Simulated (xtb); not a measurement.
**Property calculation, with input and output: CH5AlOS**

The run: property calculation of CH5AlOS. Method and program: GFN2-xTB (xtb 6.7.1).

The geometry comes from this level: PBE0-D4/def2-TZVP.

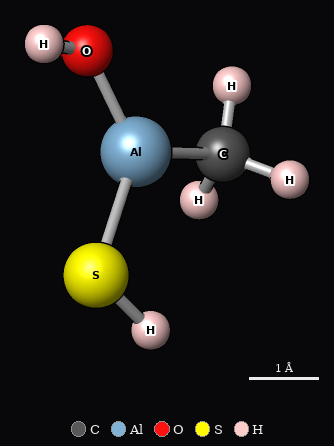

**Figure 1.** The structure as given in the input (ball-and-stick view, seen at a tilt). Sticks mark near contacts. Bond lengths as drawn: Al–C 1.94 Å, Al–O 1.69 Å, Al–S 2.19 Å, C–H 1.09 Å, H–O 0.96 Å and H–S 1.34 Å.

### Summary

| quantity | value |
| --- | --- |
| outcome | converged |
| electrons treated | 24 |
| total energy | −13.152707 hartree |
| dispersion energy | −0.004146 hartree |
| basis functions | 33 |
| HOMO | −10.54 eV |
| LUMO | −6.33 eV |
| dipole moment | 1.89 D |
| hardware | 1 thread of AMD EPYC (Zen 5), 16 GiB of memory available, shared host |
| peak memory | 0.077 GiB |

### Notes

Settings noted for this run: method = gfn2-xtb; task = fod; x = {"etemp": 1000}.

### Input (start.xyz)
```
9

C     -0.06810000     0.82040000    -1.11780000
Al     0.23310000    -0.40780000     0.34960000
O      1.60810000    -1.39650000     0.34640000
S     -1.13750000    -0.59340000     2.05030000
H     -1.00920000     0.60180000    -1.63050000
H     -0.12840000     1.85380000    -0.76440000
H      0.73940000     0.75900000    -1.85070000
H      1.82410000    -2.02550000     1.03210000
H     -1.97320000     0.34200000     1.56780000
```

### File .CHRG
```
0
```

### File .UHF
```
0
```

Command:
```bash
xtb start.xyz --etemp 1000 --gfn 2 --fod > xtb.out 2> xtb.err
```

### The program's output
```
* xtb version 6.7.1
   ID    Z sym.   atoms
    1    6 C      1
    2   13 Al     2
    3    8 O      3
    4   16 S      4
    5    1 H      5-9

           -------------------------------------------------
          |                Calculation Setup                |
           -------------------------------------------------

          program call               : xtb start.xyz --etemp 1000 --gfn 2 --fod
          coordinate file            : start.xyz
          omp threads                :                     1

           -------------------------------------------------
          |                 G F N 2 - x T B                 |
           -------------------------------------------------

      * Hamiltonian:
        H0-scaling (s, p, d)           1.850000    2.230000    2.230000
        zeta-weighting                 0.500000
      * Dispersion:
        s8                             2.700000
        a1                             0.520000
        a2                             5.000000
        s9                             5.000000
      * Repulsion:
        kExp                           1.500000    1.000000
        rExp                           1.000000
      * Coulomb:
        alpha                          2.000000
        third order                    shell-resolved
        anisotropic                    true
        a3                             3.000000
        a5                             4.000000
        cn-shift                       1.200000
        cn-exp                         4.000000
        max-rad                        5.000000

          ...................................................
          :                      SETUP                      :
          :.................................................:
          :  # basis functions                  33          :
          :  # atomic orbitals                  31          :
          :  # shells                           15          :
          :  # electrons                        24          :
          :  max. iterations                   250          :
          :  Hamiltonian                  GFN2-xTB          :
          :  restarted?                      false          :
          :  GBSA solvation                  false          :
          :  PC potential                    false          :
          :  electronic temp.         1000.0000000     K    :
          :  accuracy                    1.0000000          :
          :  -> integral cutoff          0.2500000E+02      :
          :  -> integral neglect         0.1000000E-07      :
          :  -> SCF convergence          0.1000000E-05 Eh   :
          :  -> wf. convergence          0.1000000E-03 e    :
          :  Broyden damping             0.4000000          :
          :  net charge                          0          :
          :  unpaired electrons                  0          :
          ...................................................

 iter      E             dE          RMSdq      gap      omega  full diag
   1    -13.2234903 -0.132235E+02  0.107E+01    4.79       0.0  T
   2    -13.2553765 -0.318862E-01  0.604E+00    4.34       1.0  T
   3    -13.2594174 -0.404084E-02  0.285E+00    4.28       1.0  T
   4    -13.2643521 -0.493473E-02  0.739E-01    4.16       1.0  T
   5    -13.2646576 -0.305518E-03  0.452E-01    4.23       1.0  T
   6    -13.2647847 -0.127126E-03  0.179E-01    4.21       1.0  T
   7    -13.2647884 -0.368339E-05  0.647E-02    4.20       1.0  T
   8    -13.2647850  0.347294E-05  0.317E-02    4.21       1.1  T
   9    -13.2647886 -0.362404E-05  0.193E-02    4.20       1.7  T
  10    -13.2647903 -0.176446E-05  0.509E-03    4.21       6.5  T
  11    -13.2647904 -0.829186E-08  0.275E-03    4.21      12.1  T
  12    -13.2647903  0.348274E-08  0.108E-03    4.21      30.8  T
  13    -13.2647904 -0.792401E-08  0.250E-04    4.21     133.4  T
  14    -13.2647904 -0.135270E-09  0.670E-05    4.21     497.3  T

   *** convergence criteria satisfied after 14 iterations ***

         #    Occupation            Energy/Eh            Energy/eV
      -------------------------------------------------------------
         1        2.0000           -0.7012568             -19.0822
       ...           ...                  ...                  ...
         6        2.0000           -0.4824305             -13.1276
         7        2.0000           -0.4756018             -12.9418
         8        2.0000           -0.4693261             -12.7710
         9        2.0000           -0.4672772             -12.7153
        10        2.0000           -0.4337628             -11.8033
        11        2.0000           -0.3889156             -10.5829
        12        2.0000           -0.3874332             -10.5426 (HOMO)
        13                         -0.2327993              -6.3348 (LUMO)
        14                         -0.1552623              -4.2249
        15                         -0.1521090              -4.1391
        16                         -0.0865924              -2.3563
        17                         -0.0489299              -1.3315
       ...                                ...                  ...
        31                          1.0415580              28.3422
      -------------------------------------------------------------
                  HL-Gap            0.1546339 Eh            4.2078 eV
             Fermi-level           -0.3093612 Eh           -8.4181 eV

 SCC (total)                   0 d,  0 h,  0 min,  0.003 sec
 SCC setup                      ...        0 min,  0.000 sec (  1.220%)
 Dispersion                     ...        0 min,  0.000 sec (  0.535%)
 classical contributions        ...        0 min,  0.000 sec (  0.256%)
 integral evaluation            ...        0 min,  0.000 sec ( 14.410%)
 iterations                     ...        0 min,  0.002 sec ( 57.217%)
 molecular gradient             ...        0 min,  0.001 sec ( 25.033%)
 printout                       ...        0 min,  0.000 sec (  1.079%)

         :::::::::::::::::::::::::::::::::::::::::::::::::::::
         ::                     SUMMARY                     ::
         :::::::::::::::::::::::::::::::::::::::::::::::::::::
         :: total energy             -13.152706871003 Eh    ::
         :: gradient norm              0.035666539074 Eh/a0 ::
         :: HOMO-LUMO gap              4.207803884458 eV    ::
         ::.................................................::
         :: SCC energy               -13.264783026636 Eh    ::
         :: -> isotropic ES            0.061798388733 Eh    ::
         :: -> anisotropic ES          0.001424843384 Eh    ::
         :: -> anisotropic XC          0.001078515269 Eh    ::
         :: -> dispersion             -0.004146275826 Eh    ::
         :: repulsion energy           0.112076155633 Eh    ::
         :: add. restraining           0.000000000000 Eh    ::
         :: total charge               0.000000000031 e     ::
         :::::::::::::::::::::::::::::::::::::::::::::::::::::

           -------------------------------------------------
          |                Property Printout                |
           -------------------------------------------------

    * Orbital Energies and Occupations

         #    Occupation            Energy/Eh            Energy/eV
      -------------------------------------------------------------
         1        2.0000           -0.7012568             -19.0822
         2        2.0000           -0.6744993             -18.3541
         3        2.0000           -0.5841975             -15.8968
         4        2.0000           -0.5606991             -15.2574
         5        2.0000           -0.4966582             -13.5148
         6        2.0000           -0.4824305             -13.1276
         7        2.0000           -0.4756018             -12.9418
         8        2.0000           -0.4693261             -12.7710
         9        2.0000           -0.4672772             -12.7153
        10        2.0000           -0.4337628             -11.8033
        11        2.0000           -0.3889156             -10.5829
        12        2.0000           -0.3874332             -10.5426 (HOMO)
        13                         -0.2327993              -6.3348 (LUMO)
        14                         -0.1552623              -4.2249
        15                         -0.1521090              -4.1391
        16                         -0.0865924              -2.3563
        17                         -0.0489299              -1.3315
        18                         -0.0442802              -1.2049
        19                         -0.0257196              -0.6999
        20                          0.0252081               0.6859
        21                          0.0497513               1.3538
        22                          0.0871086               2.3703
        23                          0.1028553               2.7988
       ...                                ...                  ...
        31                          1.0415580              28.3422
      -------------------------------------------------------------
                  HL-Gap            0.1546339 Eh            4.2078 eV
             Fermi-level           -0.3093612 Eh           -8.4181 eV

     #   Z          covCN         q      C6AA      α(0)
     1   6 C        3.615    -0.210    25.235     7.249
     2  13 Al       2.425     0.371    98.294    20.582
     3   8 O        1.540    -0.483    22.612     6.415
     4  16 S        1.762    -0.348   156.258    21.040
     5   1 H        0.924     0.057     2.236     2.338
     6   1 H        0.924     0.057     2.237     2.339
     7   1 H        0.925     0.064     2.154     2.295
     8   1 H        0.813     0.319     0.665     1.280
     9   1 H        0.922     0.173     1.248     1.747

 Mol. C6AA /au·bohr⁶  :       1453.003003
 Mol. C8AA /au·bohr⁸  :      63451.745071
 Mol. α(0) /au        :         65.285950

NFOD :     0.0000

 Loewdin FODpop      n(s)   n(p)   n(d)
     1C     0.0000   0.000  0.000  0.000
     2Al    0.0000   0.000  0.000  0.000
     3O     0.0000   0.000  0.000  0.000
     4S     0.0000   0.000  0.000  0.000
     5H     0.0000   0.000  0.000  0.000
     6H     0.0000   0.000  0.000  0.000
     7H     0.0000   0.000  0.000  0.000
     8H     0.0000   0.000  0.000  0.000
     9H     0.0000   0.000  0.000  0.000

Wiberg/Mayer (AO) data.
largest (>0.10) Wiberg bond orders for each atom

 ---------------------------------------------------------------------------
     #   Z sym  total        # sym  WBO       # sym  WBO       # sym  WBO
 ---------------------------------------------------------------------------
     1   6 C    3.944 --     2 Al   1.020     7 H    0.934     6 H    0.928
                             5 H    0.928
     2  13 Al   3.767 --     3 O    1.323     4 S    1.138     1 C    1.020
     3   8 O    2.254 --     2 Al   1.323     8 H    0.850
     4  16 S    2.180 --     2 Al   1.138     9 H    0.907
     5   1 H    0.997 --     1 C    0.928
     6   1 H    0.997 --     1 C    0.928
     7   1 H    0.996 --     1 C    0.934
     8   1 H    0.898 --     3 O    0.850
     9   1 H    0.970 --     4 S    0.907
 ---------------------------------------------------------------------------

Topologies differ in total number of bonds
Writing topology from bond orders to xtbtopo.mol

molecular dipole:
                 x           y           z       tot (Debye)
 q only:       -0.106       0.300      -0.324
   full:       -0.035       0.439      -0.600       1.892
molecular quadrupole (traceless):
                xx          xy          yy          xz          yz          zz
 q only:        0.764      -2.581       2.319       3.404      -0.021      -3.084
  q+dip:        0.736      -4.010       3.772       5.562      -0.556      -4.508
   full:        0.701      -2.971       4.254       6.267       0.681      -4.955

 cube_pthr     :   0.050
 cube_step     :   0.400
 cube_boundoffset     :   3.000
 non-zero P (%):   0.000   nmat:       0
 Grid Boundaries (x y z) :
   6.4470494239201450        6.5031742898213718        6.8745054733092896
  -6.7288075891010530       -6.8276402654187027       -6.4973161388350498
 Total # of points       38148
 writing fod.cub
 N    (numint) :  0.000
cpu  time for cube

           -------------------------------------------------
          | TOTAL ENERGY              -13.152706871003 Eh   |
          | GRADIENT NORM               0.035666539074 Eh/α |
          | HOMO-LUMO GAP               4.207803884458 eV   |
           -------------------------------------------------

------------------------------------------------------------------------
------------------------------------------------------------------------
 total:
 *  cpu-time:     0 d,  0 h,  0 min,  0.020 sec
 * ratio c/w:     0.999 speedup
 SCF:
 *  cpu-time:     0 d,  0 h,  0 min,  0.003 sec
 * ratio c/w:     1.000 speedup
```

### Standard error
```
normal termination of xtb
```
